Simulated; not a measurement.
Run report: GeH$_{4}$SCl$_{2}$, molecular dynamics (part 1 of 5)

- system: GeH$_{4}$SCl$_{2}$
- method: RKS PBE0-D4/def2-SVP

It belongs to a series of runs on one base structure; here: dynamics from the highest image of the converged band. Figures and captions count atoms from 1; the log counts them from 0 in places.

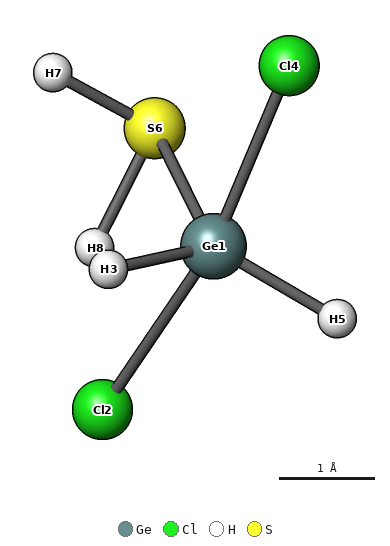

**Figure 1.** The structure as given in the input (ball-and-stick view, seen at a tilt; atoms are numbered from 1 in the order of the input). Sticks mark near contacts. Bond lengths as drawn: Cl–Ge 2.24 to 2.52 Å, Ge–H 1.52 Å, Ge–S 2.44 Å and H–S 1.35 to 1.43 Å.

The input:
```yaml
crystal:
  periodic: [false, false, false]
  atoms:
    - { symbol: Ge, position_ang: [0.053894, 0.240549, 0.061213] }
    - { symbol: Cl, position_ang: [0.966721, -0.819227, 2.151618] }
    - { symbol: H, position_ang: [1.30708, -0.287661, -0.626875] }
    - { symbol: Cl, position_ang: [-0.578889, 1.681624, -1.525982] }
    - { symbol: H, position_ang: [-1.270407, -0.464211, 0.321219] }
    - { symbol: S, position_ang: [0.354192, 2.13293, 1.575392] }
    - { symbol: H, position_ang: [1.510345, 2.530668, 0.996187] }
    - { symbol: H, position_ang: [0.926663, 1.077728, 2.355229] }
basis:
  gaussian: { orbitals: def2-SVP }
hamiltonian:
  xc: pbe0
  dispersion: d4
md:
  timestep: 0.5
  n_steps: 156
  ensemble: nve
  temperature: 100.0
  initial_velocities: maxwell_boltzmann
  seed: 9530
```

Run on 2 threads of Intel Xeon (Sapphire Rapids), 64 GiB of memory available, shared host.

Launch command:
```bash
dft run input.yaml --threads 2 --pin off --max-ram 3072MiB --backend cpu --events-out ev --progress --plain --runs-dir out
```

The program's output:
```
Engine: dft, x86_64-unknown-linux-gnu
Functional definition: PBE0
  parameter a = 0.25
  parameter kappa = 0.804
  parameter beta = 0.06672455060314922
  exchange = (1 - a)*pbe_x(kappa = kappa, mu = beta*pi^2/3) + a*exact_x
  correlation = pbe_c(beta = beta)
1074 factors; integrals over basis functions are off by at most 3.1e-4 eV
mean field evaluation 1: about -92426.3656 eV, gradient 2.3e1 eV
mean field evaluation 2: about -92425.7468 eV, gradient 2.9e1 eV
mean field evaluation 4: about -92427.5493 eV, gradient 6.0e-1 eV
mean field evaluation 8: about -92427.5644 eV, gradient 5.2e-2 eV
mean field evaluation 16: about -92427.5644 eV, gradient 2.6e-5 eV
mean field -92427.56440074 eV, -3396.6503420740 hartree, gradient 2.6e-5 eV, S^2 0.000000; 0 other end points of the search recorded, 0 dependent functions left out
the calculation of the forces begins
reference -92427.56442355 eV, -3396.6503429123 hartree; 43, 43 occupied and 63, 63 virtual orbitals, 1074 factors
md step     0: t =     0.00 fs  T =   100.0 K  F+E_penalty+E_count = -92427.77751412 eV  E_kin = 0.077556 eV  conserved = -92427.69995812 eV  (25 SCF iters)
these checks for a lower state are left out or cut short: starts, cluster_reference, orbital_swaps, neighbouring_geometries, increment
1074 factors; integrals over basis functions are off by at most 3.2e-4 eV
mean field -92427.56354567 eV, -3396.6503106506 hartree, gradient 1.0e-5 eV, S^2 0.000000; 0 other end points of the search recorded, 0 dependent functions left out
the calculation of the forces begins
reference -92427.56356846 eV, -3396.6503114882 hartree; 43, 43 occupied and 63, 63 virtual orbitals, 1074 factors
md step     1: t =     0.50 fs  T =    98.9 K  F+E_penalty+E_count = -92427.77667405 eV  E_kin = 0.076721 eV  conserved = -92427.69995332 eV  (23 SCF iters)
[... from here on the SCF iterations and repeated set-up lines of each step are left out, up to the last step ...]
md step     2: t =     1.00 fs  T =    95.8 K  F+E_penalty+E_count = -92427.77425700 eV  E_kin = 0.074326 eV  conserved = -92427.69993118 eV  (24 SCF iters)
md step     3: t =     1.50 fs  T =    91.2 K  F+E_penalty+E_count = -92427.77062836 eV  E_kin = 0.070734 eV  conserved = -92427.69989444 eV  (24 SCF iters)
md step     4: t =     2.00 fs  T =    85.8 K  F+E_penalty+E_count = -92427.76637865 eV  E_kin = 0.066529 eV  conserved = -92427.69984975 eV  (23 SCF iters)
md step     5: t =     2.50 fs  T =    80.5 K  F+E_penalty+E_count = -92427.76221997 eV  E_kin = 0.062414 eV  conserved = -92427.69980584 eV  (23 SCF iters)
md step     6: t =     3.00 fs  T =    76.2 K  F+E_penalty+E_count = -92427.75884463 eV  E_kin = 0.059072 eV  conserved = -92427.69977271 eV  (23 SCF iters)
md step     7: t =     3.50 fs  T =    73.5 K  F+E_penalty+E_count = -92427.75677373 eV  E_kin = 0.057016 eV  conserved = -92427.69975793 eV  (23 SCF iters)
md step     8: t =     4.00 fs  T =    72.8 K  F+E_penalty+E_count = -92427.75623931 eV  E_kin = 0.056474 eV  conserved = -92427.69976488 eV  (23 SCF iters)
md step     9: t =     4.50 fs  T =    73.9 K  F+E_penalty+E_count = -92427.75713268 eV  E_kin = 0.057341 eV  conserved = -92427.69979155 eV  (23 SCF iters)
md step    10: t =     5.00 fs  T =    76.3 K  F+E_penalty+E_count = -92427.75903508 eV  E_kin = 0.059204 eV  conserved = -92427.69983121 eV  (23 SCF iters)
md step    11: t =     5.50 fs  T =    79.2 K  F+E_penalty+E_count = -92427.76132150 eV  E_kin = 0.061447 eV  conserved = -92427.69987474 eV  (23 SCF iters)
md step    12: t =     6.00 fs  T =    81.7 K  F+E_penalty+E_count = -92427.76330497 eV  E_kin = 0.063393 eV  conserved = -92427.69991232 eV  (22 SCF iters)
md step    13: t =     6.50 fs  T =    83.1 K  F+E_penalty+E_count = -92427.76438464 eV  E_kin = 0.064448 eV  conserved = -92427.69993684 eV  (23 SCF iters)
md step    14: t =     7.00 fs  T =    82.8 K  F+E_penalty+E_count = -92427.76415857 eV  E_kin = 0.064214 eV  conserved = -92427.69994471 eV  (23 SCF iters)
md step    15: t =     7.50 fs  T =    80.6 K  F+E_penalty+E_count = -92427.76248309 eV  E_kin = 0.062547 eV  conserved = -92427.69993616 eV  (23 SCF iters)
md step    16: t =     8.00 fs  T =    76.8 K  F+E_penalty+E_count = -92427.75947464 eV  E_kin = 0.059561 eV  conserved = -92427.69991413 eV  (23 SCF iters)
md step    17: t =     8.50 fs  T =    71.7 K  F+E_penalty+E_count = -92427.75546569 eV  E_kin = 0.055582 eV  conserved = -92427.69988341 eV  (23 SCF iters)
md step    18: t =     9.00 fs  T =    65.9 K  F+E_penalty+E_count = -92427.75093099 eV  E_kin = 0.051082 eV  conserved = -92427.69984922 eV  (23 SCF iters)
md step    19: t =     9.50 fs  T =    60.1 K  F+E_penalty+E_count = -92427.74640390 eV  E_kin = 0.046587 eV  conserved = -92427.69981698 eV  (23 SCF iters)
md step    20: t =    10.00 fs  T =    54.9 K  F+E_penalty+E_count = -92427.74239437 eV  E_kin = 0.042604 eV  conserved = -92427.69979042 eV  (24 SCF iters)
md step    21: t =    10.50 fs  T =    51.0 K  F+E_penalty+E_count = -92427.73932299 eV  E_kin = 0.039550 eV  conserved = -92427.69977272 eV  (27 SCF iters)
md step    22: t =    11.00 fs  T =    48.6 K  F+E_penalty+E_count = -92427.73747118 eV  E_kin = 0.037706 eV  conserved = -92427.69976562 eV  (20 SCF iters)
md step    23: t =    11.50 fs  T =    47.9 K  F+E_penalty+E_count = -92427.73695255 eV  E_kin = 0.037183 eV  conserved = -92427.69976966 eV  (21 SCF iters)
md step    24: t =    12.00 fs  T =    48.9 K  F+E_penalty+E_count = -92427.73770354 eV  E_kin = 0.037919 eV  conserved = -92427.69978433 eV  (20 SCF iters)
md step    25: t =    12.50 fs  T =    51.2 K  F+E_penalty+E_count = -92427.73949252 eV  E_kin = 0.039685 eV  conserved = -92427.69980787 eV  (21 SCF iters)
md step    26: t =    13.00 fs  T =    54.3 K  F+E_penalty+E_count = -92427.74194688 eV  E_kin = 0.042109 eV  conserved = -92427.69983757 eV  (24 SCF iters)
md step    27: t =    13.50 fs  T =    57.7 K  F+E_penalty+E_count = -92427.74459690 eV  E_kin = 0.044727 eV  conserved = -92427.69987016 eV  (23 SCF iters)
md step    28: t =    14.00 fs  T =    60.6 K  F+E_penalty+E_count = -92427.74693330 eV  E_kin = 0.047032 eV  conserved = -92427.69990099 eV  (23 SCF iters)
md step    29: t =    14.50 fs  T =    62.6 K  F+E_penalty+E_count = -92427.74847914 eV  E_kin = 0.048554 eV  conserved = -92427.69992529 eV  (24 SCF iters)
md step    30: t =    15.00 fs  T =    63.1 K  F+E_penalty+E_count = -92427.74886606 eV  E_kin = 0.048928 eV  conserved = -92427.69993841 eV  (24 SCF iters)
md step    31: t =    15.50 fs  T =    61.9 K  F+E_penalty+E_count = -92427.74790649 eV  E_kin = 0.047970 eV  conserved = -92427.69993685 eV  (23 SCF iters)
md step    32: t =    16.00 fs  T =    59.0 K  F+E_penalty+E_count = -92427.74564639 eV  E_kin = 0.045727 eV  conserved = -92427.69991943 eV  (23 SCF iters)
md step    33: t =    16.50 fs  T =    54.8 K  F+E_penalty+E_count = -92427.74238177 eV  E_kin = 0.042494 eV  conserved = -92427.69988788 eV  (24 SCF iters)
md step    34: t =    17.00 fs  T =    50.0 K  F+E_penalty+E_count = -92427.73862634 eV  E_kin = 0.038779 eV  conserved = -92427.69984757 eV  (24 SCF iters)
md step    35: t =    17.50 fs  T =    45.4 K  F+E_penalty+E_count = -92427.73502546 eV  E_kin = 0.035219 eV  conserved = -92427.69980668 eV  (23 SCF iters)
md step    36: t =    18.00 fs  T =    41.8 K  F+E_penalty+E_count = -92427.73222818 eV  E_kin = 0.032454 eV  conserved = -92427.69977433 eV  (23 SCF iters)
md step    37: t =    18.50 fs  T =    40.0 K  F+E_penalty+E_count = -92427.73074508 eV  E_kin = 0.030987 eV  conserved = -92427.69975828 eV  (24 SCF iters)
md step    38: t =    19.00 fs  T =    40.1 K  F+E_penalty+E_count = -92427.73082899 eV  E_kin = 0.031067 eV  conserved = -92427.69976249 eV  (24 SCF iters)
md step    39: t =    19.50 fs  T =    42.1 K  F+E_penalty+E_count = -92427.73241362 eV  E_kin = 0.032628 eV  conserved = -92427.69978596 eV  (24 SCF iters)
md step    40: t =    20.00 fs  T =    45.5 K  F+E_penalty+E_count = -92427.73512898 eV  E_kin = 0.035306 eV  conserved = -92427.69982305 eV  (24 SCF iters)
md step    41: t =    20.50 fs  T =    49.7 K  F+E_penalty+E_count = -92427.73838865 eV  E_kin = 0.038523 eV  conserved = -92427.69986518 eV  (23 SCF iters)
md step    42: t =    21.00 fs  T =    53.7 K  F+E_penalty+E_count = -92427.74152224 eV  E_kin = 0.041619 eV  conserved = -92427.69990335 eV  (24 SCF iters)
md step    43: t =    21.50 fs  T =    56.7 K  F+E_penalty+E_count = -92427.74391570 eV  E_kin = 0.043985 eV  conserved = -92427.69993033 eV  (24 SCF iters)
md step    44: t =    22.00 fs  T =    58.3 K  F+E_penalty+E_count = -92427.74512508 eV  E_kin = 0.045183 eV  conserved = -92427.69994218 eV  (24 SCF iters)
md step    45: t =    22.50 fs  T =    58.0 K  F+E_penalty+E_count = -92427.74494197 eV  E_kin = 0.045004 eV  conserved = -92427.69993845 eV  (27 SCF iters)
md step    46: t =    23.00 fs  T =    56.1 K  F+E_penalty+E_count = -92427.74340562 eV  E_kin = 0.043484 eV  conserved = -92427.69992117 eV  (24 SCF iters)
md step    47: t =    23.50 fs  T =    52.7 K  F+E_penalty+E_count = -92427.74077155 eV  E_kin = 0.040877 eV  conserved = -92427.69989442 eV  (24 SCF iters)
md step    48: t =    24.00 fs  T =    48.5 K  F+E_penalty+E_count = -92427.73744980 eV  E_kin = 0.037587 eV  conserved = -92427.69986289 eV  (24 SCF iters)
md step    49: t =    24.50 fs  T =    44.0 K  F+E_penalty+E_count = -92427.73393099 eV  E_kin = 0.034099 eV  conserved = -92427.69983151 eV  (24 SCF iters)
md step    50: t =    25.00 fs  T =    39.9 K  F+E_penalty+E_count = -92427.73071094 eV  E_kin = 0.030907 eV  conserved = -92427.69980394 eV  (23 SCF iters)
md step    51: t =    25.50 fs  T =    36.7 K  F+E_penalty+E_count = -92427.72822607 eV  E_kin = 0.028443 eV  conserved = -92427.69978353 eV  (24 SCF iters)
md step    52: t =    26.00 fs  T =    34.8 K  F+E_penalty+E_count = -92427.72680032 eV  E_kin = 0.027028 eV  conserved = -92427.69977256 eV  (24 SCF iters)
md step    53: t =    26.50 fs  T =    34.6 K  F+E_penalty+E_count = -92427.72660830 eV  E_kin = 0.026836 eV  conserved = -92427.69977222 eV  (24 SCF iters)
md step    54: t =    27.00 fs  T =    35.9 K  F+E_penalty+E_count = -92427.72765526 eV  E_kin = 0.027873 eV  conserved = -92427.69978267 eV  (24 SCF iters)
md step    55: t =    27.50 fs  T =    38.6 K  F+E_penalty+E_count = -92427.72977472 eV  E_kin = 0.029972 eV  conserved = -92427.69980290 eV  (24 SCF iters)
md step    56: t =    28.00 fs  T =    42.3 K  F+E_penalty+E_count = -92427.73264487 eV  E_kin = 0.032814 eV  conserved = -92427.69983057 eV  (23 SCF iters)
md step    57: t =    28.50 fs  T =    46.4 K  F+E_penalty+E_count = -92427.73582556 eV  E_kin = 0.035963 eV  conserved = -92427.69986258 eV  (24 SCF iters)
md step    58: t =    29.00 fs  T =    50.2 K  F+E_penalty+E_count = -92427.73881320 eV  E_kin = 0.038919 eV  conserved = -92427.69989437 eV  (24 SCF iters)
md step    59: t =    29.50 fs  T =    53.1 K  F+E_penalty+E_count = -92427.74111290 eV  E_kin = 0.041192 eV  conserved = -92427.69992069 eV  (24 SCF iters)
md step    60: t =    30.00 fs  T =    54.6 K  F+E_penalty+E_count = -92427.74231989 eV  E_kin = 0.042383 eV  conserved = -92427.69993657 eV  (24 SCF iters)
md step    61: t =    30.50 fs  T =    54.5 K  F+E_penalty+E_count = -92427.74219799 eV  E_kin = 0.042260 eV  conserved = -92427.69993802 eV  (24 SCF iters)
md step    62: t =    31.00 fs  T =    52.6 K  F+E_penalty+E_count = -92427.74074055 eV  E_kin = 0.040817 eV  conserved = -92427.69992334 eV  (24 SCF iters)
md step    63: t =    31.50 fs  T =    49.4 K  F+E_penalty+E_count = -92427.73819567 eV  E_kin = 0.038302 eV  conserved = -92427.69989368 eV  (24 SCF iters)
md step    64: t =    32.00 fs  T =    45.4 K  F+E_penalty+E_count = -92427.73504291 eV  E_kin = 0.035189 eV  conserved = -92427.69985400 eV  (24 SCF iters)
md step    65: t =    32.50 fs  T =    41.4 K  F+E_penalty+E_count = -92427.73191482 eV  E_kin = 0.032103 eV  conserved = -92427.69981208 eV  (24 SCF iters)
md step    66: t =    33.00 fs  T =    38.3 K  F+E_penalty+E_count = -92427.72947413 eV  E_kin = 0.029697 eV  conserved = -92427.69977710 eV  (24 SCF iters)
md step    67: t =    33.50 fs  T =    36.8 K  F+E_penalty+E_count = -92427.72827118 eV  E_kin = 0.028514 eV  conserved = -92427.69975718 eV  (24 SCF iters)
md step    68: t =    34.00 fs  T =    37.2 K  F+E_penalty+E_count = -92427.72861816 eV  E_kin = 0.028861 eV  conserved = -92427.69975718 eV  (27 SCF iters)
md step    69: t =    34.50 fs  T =    39.6 K  F+E_penalty+E_count = -92427.73051504 eV  E_kin = 0.030738 eV  conserved = -92427.69977702 eV  (24 SCF iters)
md step    70: t =    35.00 fs  T =    43.6 K  F+E_penalty+E_count = -92427.73365023 eV  E_kin = 0.033838 eV  conserved = -92427.69981187 eV  (23 SCF iters)
md step    71: t =    35.50 fs  T =    48.5 K  F+E_penalty+E_count = -92427.73747453 eV  E_kin = 0.037621 eV  conserved = -92427.69985343 eV  (24 SCF iters)
md step    72: t =    36.00 fs  T =    53.4 K  F+E_penalty+E_count = -92427.74132765 eV  E_kin = 0.041435 eV  conserved = -92427.69989299 eV  (23 SCF iters)
md step    73: t =    36.50 fs  T =    57.6 K  F+E_penalty+E_count = -92427.74457841 eV  E_kin = 0.044656 eV  conserved = -92427.69992262 eV  (24 SCF iters)
md step    74: t =    37.00 fs  T =    60.4 K  F+E_penalty+E_count = -92427.74674673 eV  E_kin = 0.046809 eV  conserved = -92427.69993754 eV  (24 SCF iters)
md step    75: t =    37.50 fs  T =    61.4 K  F+E_penalty+E_count = -92427.74757975 eV  E_kin = 0.047643 eV  conserved = -92427.69993670 eV  (24 SCF iters)
md step    76: t =    38.00 fs  T =    60.8 K  F+E_penalty+E_count = -92427.74707354 eV  E_kin = 0.047152 eV  conserved = -92427.69992185 eV  (24 SCF iters)
md step    77: t =    38.50 fs  T =    58.7 K  F+E_penalty+E_count = -92427.74544728 eV  E_kin = 0.045550 eV  conserved = -92427.69989694 eV  (24 SCF iters)
md step    78: t =    39.00 fs  T =    55.7 K  F+E_penalty+E_count = -92427.74308301 eV  E_kin = 0.043216 eV  conserved = -92427.69986682 eV  (23 SCF iters)
md step    79: t =    39.50 fs  T =    52.4 K  F+E_penalty+E_count = -92427.74044925 eV  E_kin = 0.040613 eV  conserved = -92427.69983657 eV  (23 SCF iters)
md step    80: t =    40.00 fs  T =    49.3 K  F+E_penalty+E_count = -92427.73802278 eV  E_kin = 0.038213 eV  conserved = -92427.69981022 eV  (22 SCF iters)
md step    81: t =    40.50 fs  T =    47.0 K  F+E_penalty+E_count = -92427.73622144 eV  E_kin = 0.036430 eV  conserved = -92427.69979098 eV  (23 SCF iters)
md step    82: t =    41.00 fs  T =    45.9 K  F+E_penalty+E_count = -92427.73535235 eV  E_kin = 0.035572 eV  conserved = -92427.69978080 eV  (23 SCF iters)
md step    83: t =    41.50 fs  T =    46.2 K  F+E_penalty+E_count = -92427.73557924 eV  E_kin = 0.035799 eV  conserved = -92427.69978054 eV  (23 SCF iters)
md step    84: t =    42.00 fs  T =    47.9 K  F+E_penalty+E_count = -92427.73690804 eV  E_kin = 0.037118 eV  conserved = -92427.69979000 eV  (23 SCF iters)
md step    85: t =    42.50 fs  T =    50.8 K  F+E_penalty+E_count = -92427.73918958 eV  E_kin = 0.039382 eV  conserved = -92427.69980805 eV  (23 SCF iters)
md step    86: t =    43.00 fs  T =    54.5 K  F+E_penalty+E_count = -92427.74213798 eV  E_kin = 0.042305 eV  conserved = -92427.69983274 eV  (23 SCF iters)
md step    87: t =    43.50 fs  T =    58.7 K  F+E_penalty+E_count = -92427.74536302 eV  E_kin = 0.045502 eV  conserved = -92427.69986109 eV  (23 SCF iters)
md step    88: t =    44.00 fs  T =    62.6 K  F+E_penalty+E_count = -92427.74841718 eV  E_kin = 0.048527 eV  conserved = -92427.69988989 eV  (24 SCF iters)
md step    89: t =    44.50 fs  T =    65.7 K  F+E_penalty+E_count = -92427.75085230 eV  E_kin = 0.050938 eV  conserved = -92427.69991470 eV  (23 SCF iters)
md step    90: t =    45.00 fs  T =    67.5 K  F+E_penalty+E_count = -92427.75228660 eV  E_kin = 0.052355 eV  conserved = -92427.69993130 eV  (24 SCF iters)
md step    91: t =    45.50 fs  T =    67.7 K  F+E_penalty+E_count = -92427.75247119 eV  E_kin = 0.052535 eV  conserved = -92427.69993621 eV  (24 SCF iters)
md step    92: t =    46.00 fs  T =    66.3 K  F+E_penalty+E_count = -92427.75134597 eV  E_kin = 0.051419 eV  conserved = -92427.69992716 eV  (27 SCF iters)
md step    93: t =    46.50 fs  T =    63.4 K  F+E_penalty+E_count = -92427.74907159 eV  E_kin = 0.049167 eV  conserved = -92427.69990424 eV  (24 SCF iters)
md step    94: t =    47.00 fs  T =    59.5 K  F+E_penalty+E_count = -92427.74602334 eV  E_kin = 0.046153 eV  conserved = -92427.69987078 eV  (24 SCF iters)
md step    95: t =    47.50 fs  T =    55.3 K  F+E_penalty+E_count = -92427.74273768 eV  E_kin = 0.042905 eV  conserved = -92427.69983285 eV  (23 SCF iters)
md step    96: t =    48.00 fs  T =    51.6 K  F+E_penalty+E_count = -92427.73981593 eV  E_kin = 0.040018 eV  conserved = -92427.69979835 eV  (23 SCF iters)
md step    97: t =    48.50 fs  T =    49.0 K  F+E_penalty+E_count = -92427.73780132 eV  E_kin = 0.038026 eV  conserved = -92427.69977503 eV  (23 SCF iters)
md step    98: t =    49.00 fs  T =    48.1 K  F+E_penalty+E_count = -92427.73705913 eV  E_kin = 0.037291 eV  conserved = -92427.69976835 eV  (23 SCF iters)
md step    99: t =    49.50 fs  T =    48.9 K  F+E_penalty+E_count = -92427.73769281 eV  E_kin = 0.037913 eV  conserved = -92427.69977980 eV  (23 SCF iters)
md step   100: t =    50.00 fs  T =    51.2 K  F+E_penalty+E_count = -92427.73952112 eV  E_kin = 0.039715 eV  conserved = -92427.69980647 eV  (23 SCF iters)
md step   101: t =    50.50 fs  T =    54.5 K  F+E_penalty+E_count = -92427.74212307 eV  E_kin = 0.042281 eV  conserved = -92427.69984194 eV  (23 SCF iters)
md step   102: t =    51.00 fs  T =    58.1 K  F+E_penalty+E_count = -92427.74493670 eV  E_kin = 0.045058 eV  conserved = -92427.69987823 eV  (23 SCF iters)
md step   103: t =    51.50 fs  T =    61.2 K  F+E_penalty+E_count = -92427.74738254 eV  E_kin = 0.047475 eV  conserved = -92427.69990804 eV  (23 SCF iters)
```

The PBE0-D4/def2-SVP dynamics run behind this (8 atoms in its input) took 8.9 min (wall time) on 2 threads of Intel Xeon Platinum 8488C (Sapphire Rapids). The machine was shared with other jobs. The program was a development build.
